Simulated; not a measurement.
# Layer-resolved density of states of Rb/Ir(100)

The density of states of Rb/Ir(100), projected onto the atoms of each layer (PBEsol, 6 × 6 k-points in the plane). Symbols along the top name the layers, the dashed line is the Fermi level. The brightest or darkest 1 % of values share one colour.

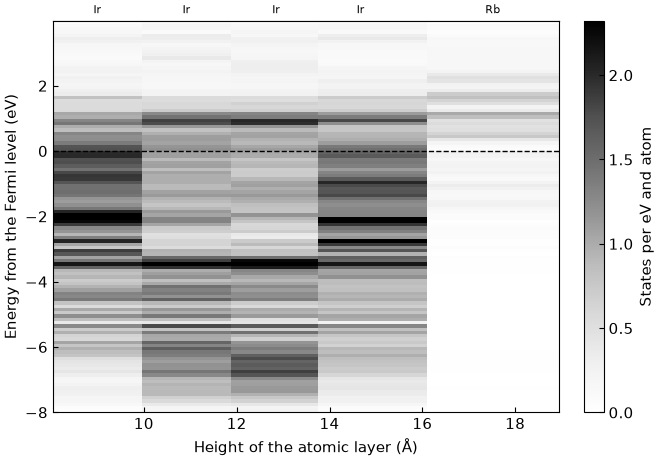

Within 1 eV of the Fermi level the Ir layer at 9.0 Å has the most states, 1.56 per eV and atom, and the Rb layer at 17.5 Å (one atom a cell, where full layers have four) the fewest, 0.31. There is one Rb atom to 29.5 Å² of surface. Rb sits on the upper face alone, at bridge sites; whether it would rather sit elsewhere isn't told here. The lower face is bare. Spin–orbit coupling is left out.

Values given without a source come from calculations.

The run (relaxation of atoms and DOS, PBEsol, RbIr16, 17 atoms, k-mesh 6×6×1, cutoff 420 eV) took 6.5 min on 4 threads of Intel Xeon Platinum 8223CL at 3.00GHz (Skylake/Cascade Lake), shared host.
